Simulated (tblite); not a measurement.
Relaxed scan of C2H10B2

The run: relaxed scan of C2H10B2 (diborane 1,1-di Me). Method and program: GFN2-xTB relaxed scan under a harmonic restraint, gas phase (tblite 0.8.0).

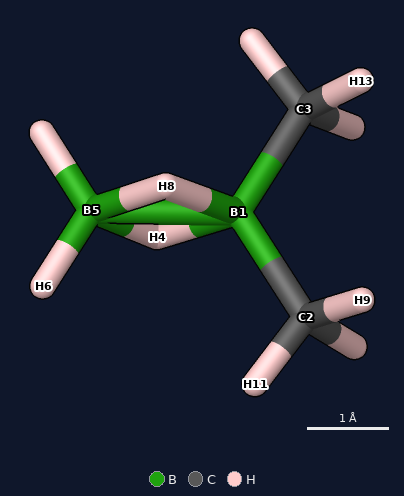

**Figure 1.** The input geometry (stick view, seen at a tilt; atoms are numbered from 1 in the order of the input). Bond lengths as drawn: B–B 1.82 Å, B–C 1.60 Å, B–H 1.17 to 1.35 Å and C–H 1.09 Å.

Input
```
{"job": {"xc": "GFN2-xTB", "basis": "xTB", "coordinate": [["d", [3, 0], 1], ["d", [5, 0], -1]], "kind": "drive"}, "charge": 0, "multiplicity": 1}
B      0.013560    -0.009445     0.041844
C     -0.833148     0.438272     1.322906
C      1.371267    -0.817539     0.290666
H     -0.765143    -0.627272    -0.873340
B     -0.548203     0.386301    -1.648545
H     -1.545757     0.978413    -1.833346
H      0.078377     0.056117    -2.585746
H      0.202850     1.023096    -0.808179
H     -0.249827     1.080851     1.980959
H     -1.129859    -0.419929     1.924224
H     -1.740782     0.980308     1.066650
H      1.189100    -1.744743     0.832200
H      2.070647    -0.245169     0.898416
H      1.886252    -1.079733    -0.630893
```

The first line tells a small driver script what to run in tblite; the rest is the geometry in Å.

Machine: 1 CPU thread, shared host.

Run as:
```bash
OMP_NUM_THREADS=1 python <driver script> task.json out
```

Log
```
point  coordinate     E/eV
  0     -1.133     -321.55300
  1     -0.981     -321.49912
  2     -0.824     -321.42572
  3     -0.657     -321.35490
  4     -0.474     -321.36406
  5     -0.320     -321.37385
  6     -0.160     -321.39929
  7     -0.001     -321.40210
```

Results in brief

- outcome: converged
- wall time: 0.72 s
- peak memory: 0.18 GiB

Hardware used: one thread of Arm Neoverse V2. The machine was shared with other jobs.
